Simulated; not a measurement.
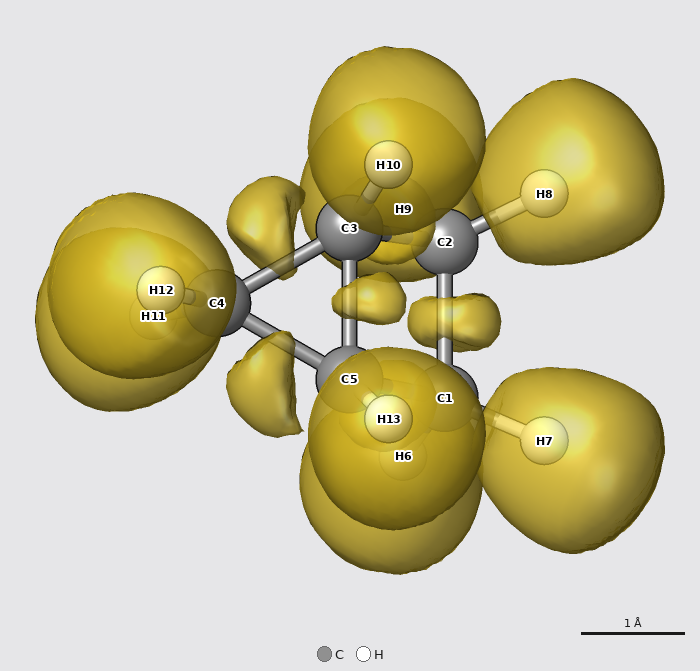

Figure. C₅H₈. Isosurface of the ELF at 0.8 (yellow), seen at a tilt. Only the valence region is drawn (cores and ρ < 0.01 e/Å³ removed).

Method: SCF lc_wpbe, Gaussian basis.

Input file:

```
crystal:
  periodic: [false, false, false]
  atoms:
    - { symbol: C, position_ang: [-0.9584, -0.5612, -0.5959] }
    - { symbol: C, position_ang: [-1.0116, 0.6805, 0.3198] }
    - { symbol: C, position_ang: [0.4685, 0.7163, 0.3149] }
    - { symbol: C, position_ang: [1.3658, -0.4298, 0.6621] }
    - { symbol: C, position_ang: [0.5199, -0.4851, -0.5711] }
    - { symbol: H, position_ang: [-1.3745, -1.47, -0.149] }
    - { symbol: H, position_ang: [-1.413, -0.415, -1.5812] }
    - { symbol: H, position_ang: [-1.4971, 1.5525, -0.1304] }
    - { symbol: H, position_ang: [-1.4589, 0.4982, 1.3023] }
    - { symbol: H, position_ang: [0.8731, 1.6462, -0.0614] }
    - { symbol: H, position_ang: [1.092, -1.0599, 1.5006] }
    - { symbol: H, position_ang: [2.4346, -0.296, 0.5427] }
    - { symbol: H, position_ang: [0.9597, -0.3768, -1.5534] }
basis:
  gaussian:
    orbitals: def2-SVP
hamiltonian:
  xc: lc_wpbe
output:
  orbitals: {}
```

Launched as:

```sh
python c5h8_energy.py
```

### What do the ELF domains correspond to?

At this value the surface marks out six regions between bonded C–C atoms (shared pairs) and eight regions around hydrogen nuclei.

Values along some short contacts:
C–C (1.48 Å): the ELF peaks at about 0.95 between the atoms, as expected for a covalent bond. C–H (1.08 Å): the ELF climbs to about 1 towards the hydrogen, as it does in any bond to H: a covalent bond by its length.

Run time: the run behind this (13 atoms in its input) took 3.5 s of wall time on one thread of Arm Neoverse V1. The host was shared, and the program was a development build.
